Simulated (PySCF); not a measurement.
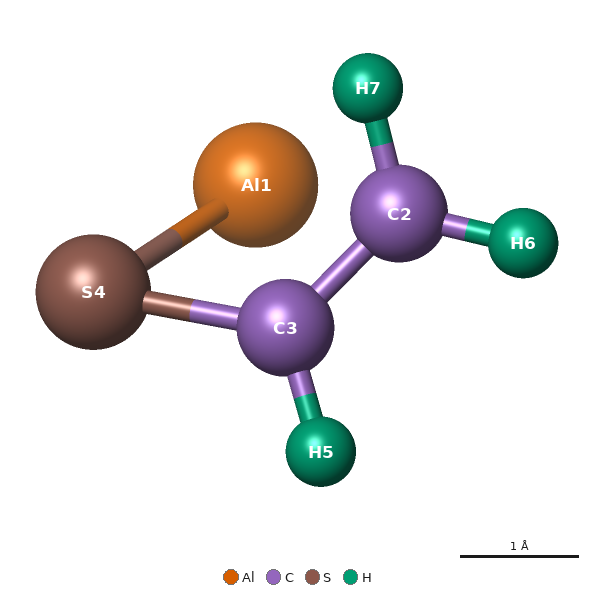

The view is orthographic, and the bar gives the scale. The computed structure is the end point of a PBE-D4/def2-SVP optimisation. No frequency run is at hand to confirm it as a minimum.

Reconstruct the coordinates (Å) as seen: x to the right, y up, z towards the viewer, origin at the mean of the atomic positions.

```xyz
7
C2H3AlS
Al  -0.56   0.62  -1.85
C    0.67   0.37   0.35
C   -0.30  -0.60   0.33
S   -1.94  -0.30  -0.19
H    0.00  -1.66   0.44
H    1.73   0.12   0.52
H    0.40   1.44   0.40
```

The run behind this (7 atoms in its input) took 3.3 min on 2 threads of Intel Xeon 6975P-C. The host was shared, so the time is rough.
